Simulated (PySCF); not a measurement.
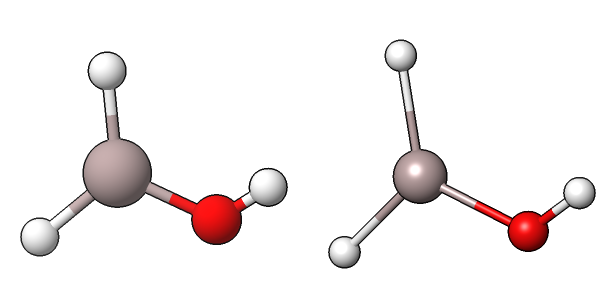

Figure made from data computed with PySCF.

The same structure drawn twice, from different directions. Colours: aluminium light grey, hydrogen white, oxygen red.

Describe the molecule.

It has 5 atoms: 1 aluminium, 3 hydrogen and 1 oxygen (AlH3O). This geometry has Cs symmetry. All atoms lie on one plane. Coordination: 1 Al trigonal planar; 1 O bent.

Run time: the PBE0-D4/def2-TZVP relaxation behind this (5 atoms in its input) needed 11 s of wall time on 4 threads of Arm Neoverse V2. The host was shared with other jobs, which can slow a run.
